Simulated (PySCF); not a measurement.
C₅H₉NO (N‐methylpyrrolidin‐2‐one)

The calculation's input:

```
{"job": {"kind": "nmr", "xc": "PBE0", "basis": "pcSseg-2"}, "charge": 0, "multiplicity": 1}
C      2.097635    -0.200432     0.299160
N      0.681239    -0.142757     0.096125
C      0.060126     0.859665    -0.733093
C     -1.398851     0.402126    -0.806514
C     -1.592949    -0.401194     0.473576
C     -0.197408    -0.866292     0.842889
O      0.098235    -1.704714     1.666336
H      2.478137     0.737150     0.720281
H      2.621041    -0.392726    -0.642453
H      2.301866    -1.011384     0.997864
H      0.156728     1.856975    -0.280443
H      0.536488     0.899757    -1.717149
H     -1.532822    -0.244179    -1.676438
H     -2.087599     1.240638    -0.906379
H     -1.958202     0.216908     1.299933
H     -2.267363    -1.251347     0.379515
```

Launched as:

```sh
OMP_NUM_THREADS=1 python probes_run.py task.json out
```

Geometry: PBE0-D3(BJ)/def2-TZVP.

These are results of PBE0/pcSseg-2, SCF density, gas phase, non-relativistic (PySCF 2.14.0), not measurements.

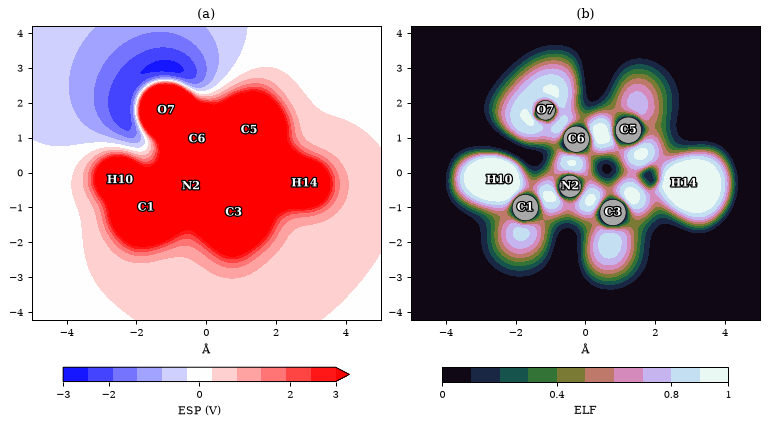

Figure 1. (a) molecular electrostatic potential; (b) electron localisation function on the plane of atoms N2, C6 and C5. Grey discs cover the atomic cores in the ELF map.

Q: Read the bonding off the picture.

A: The plane passes through C, N, O and H nuclei.
C–O (1.21 Å): the ELF peaks at about 0.85 between the atoms: a multiple bond.
C–N (1.36 Å): the ELF peaks at about 0.90 between the atoms (a covalent bond).
C–C (1.52 Å): the ELF peaks at about 0.95 between the atoms: localised, covalent bonding.
C–H (1.09 Å): the ELF climbs to about 1 towards the hydrogen, as it does in any bond to H: a covalent bond by its length.
C–N (1.43 Å): the ELF peaks at about 0.95 between the atoms; a covalent bond.
The ELF also peaks beside O7, away from the bonds: lone-pair regions.
In this plane, outside the dense part of the molecule, the potential is most negative (−2.7 V) near O7.

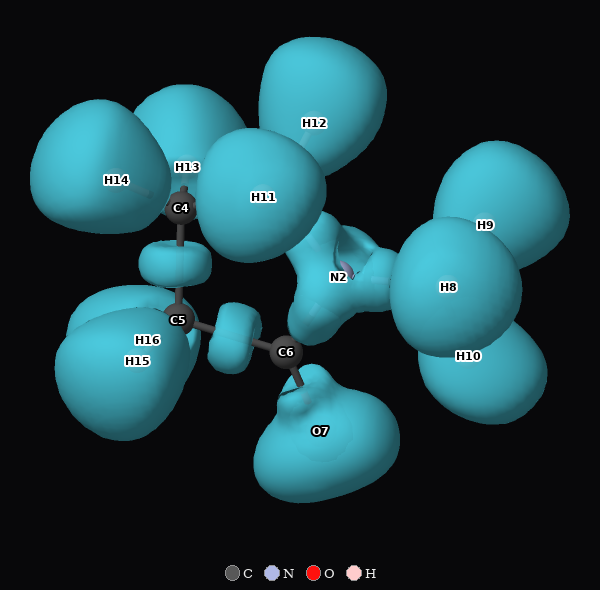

Figure 2. Isosurface of the ELF at 0.75 (cyan), seen at a tilt. Only the valence region is drawn (cores and ρ < 0.01 e/Å³ removed).

Q: Identify the bonds, lone pairs and shells in this picture.

A: At this value the surface marks out three regions between bonded C–C atoms (shared pairs), nine regions around hydrogen nuclei, one region on N in which the atom's valence shell and bonds are merged and one region on O in which the atom's valence shell and bonds are merged.

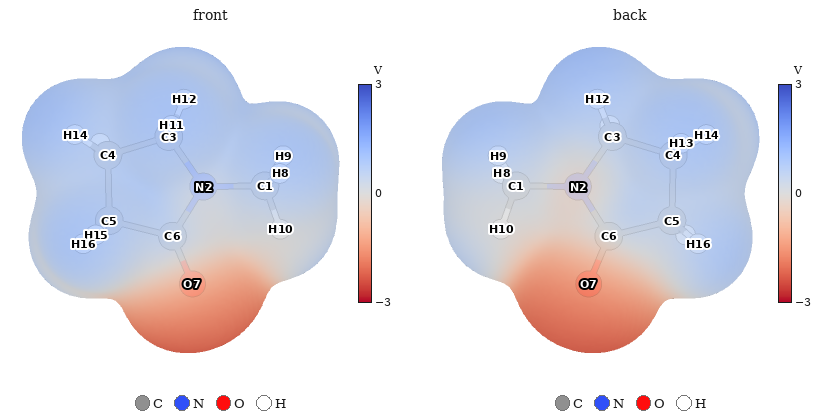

Figure 3. The electrostatic potential painted on the density surface at 0.002 e/bohr³, seen from the front and from behind; red is negative and blue positive.

Q: Which sites attract a positive test charge, and which a negative one?

A: A positive charge is drawn to the negative regions and a negative charge to the positive ones. The most negative region (about −2.2 V) lies over O7, the most positive (about +1.1 V) over H12 and H14. O7 is a likely acceptor of a hydrogen bond.

Q: What dipole moment does the calculation give?

A: Its dipole moment is 4.05 D.

The PBE0/pcSseg-2 NMR shielding run behind this (16 atoms in its input) took 65 s (wall time) on one thread of Arm Neoverse V2, with a peak memory of 1.6 GiB. The host was shared with other jobs.
